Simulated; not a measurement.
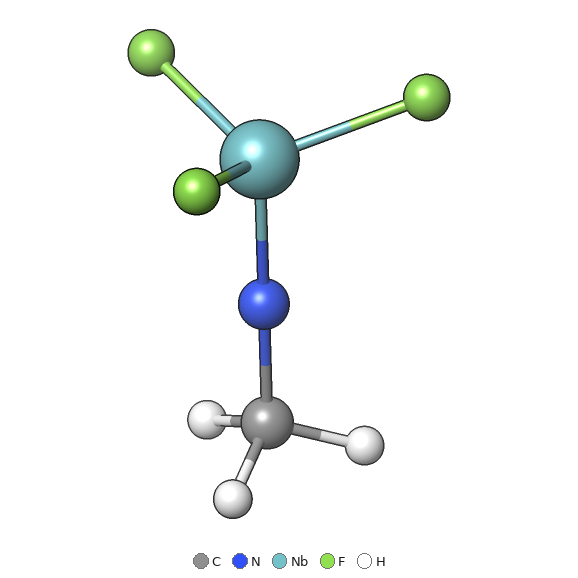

Ball-and-stick drawing of a structure. Every bond is drawn as one stick, whatever its order.

The species is neutral and a spin singlet. Computed geometry: PBE0-D4/def2-TZVP optimisation.

Question: Give the formula.

Answer: CH3F3NNb, 9 atoms: 1 carbon, 3 hydrogen, 3 fluorine, 1 nitrogen and 1 niobium.

Question: Give the symmetry (Schoenflies symbol).

Answer: C3v.

More results for the same structure follow; atom numbers are the same in all pictures, views and colours differ.

**Electronic properties**

Level of theory: RKS HSE06 (plane-wave form)-D4/def2-TZVPP, core potentials on Nb.

Question: What is the LUMO energy (Kohn–Sham orbital)?

Answer: −1.75 eV.

Question: What is the HOMO energy (Kohn–Sham orbital)?

Answer: −7.73 eV.

Question: What is the dispersion correction?

Answer: −14.0 kJ/mol.

**Vibrations**

Harmonic vibrations computed with RKS PBE0-D4/def2-TZVP, core potentials on Nb at a stationary point of the same level.

Question: List the wavenumbers.

Answer: 21 modes: 49, 118, 118, 169, 169, 205, 333, 333, 650, 681, 698, 698, 1103, 1103, 1384, 1443, 1470, 1470, 3024, 3097, 3097 cm⁻¹.

**Charges**

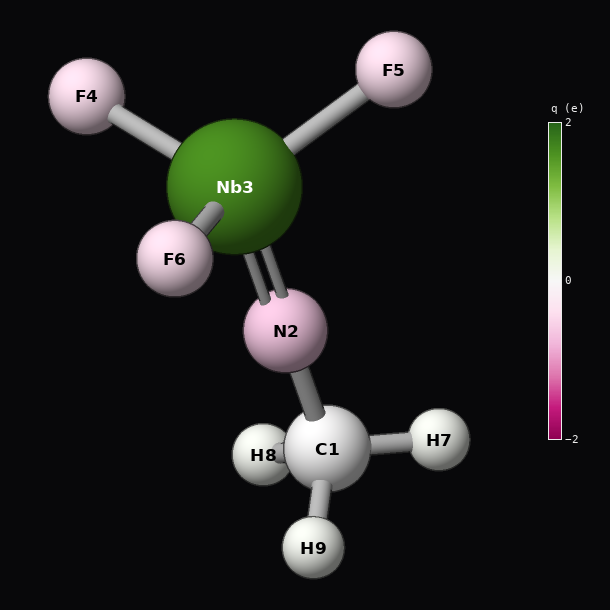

Atoms are coloured by their Mulliken charges. Level of theory: RKS r2SCAN-D4/def2-TZVPP, core potentials on Nb.

List the Mulliken charges.

```json
{"atom": "C1", "value (e)": "−0.01"}
{"atom": "N2", "value (e)": "−0.62"}
{"atom": "Nb3", "value (e)": "1.61"}
{"atom": "F4", "value (e)": "−0.39"}
{"atom": "F5", "value (e)": "−0.39"}
{"atom": "F6", "value (e)": "−0.39"}
{"atom": "H7", "value (e)": "0.07"}
{"atom": "H8", "value (e)": "0.07"}
{"atom": "H9", "value (e)": "0.07"}
```

Mulliken values depend strongly on the basis set and can even reverse the polarity of a bond.

Cost: 4 timed runs behind this (inputs of 9 atoms) took 8.1 s to 5.6 min of wall time each, on 4 threads of Intel Xeon at 2.5 GHz. Of these: r2SCAN-D4/def2-TZVPP single point, 11 s; PBE0-D4/def2-TZVP relaxation, 59 s; PBE0-D4/def2-TZVP vibrational analysis, 5.6 min. Launch command: `dft run in.yaml --threads 4 --pin off --events-out ev --progress --plain --max-ram 10444MiB`. Each time covers all that its run computed. The hosts were shared, so the times are rough. The program was a development build.
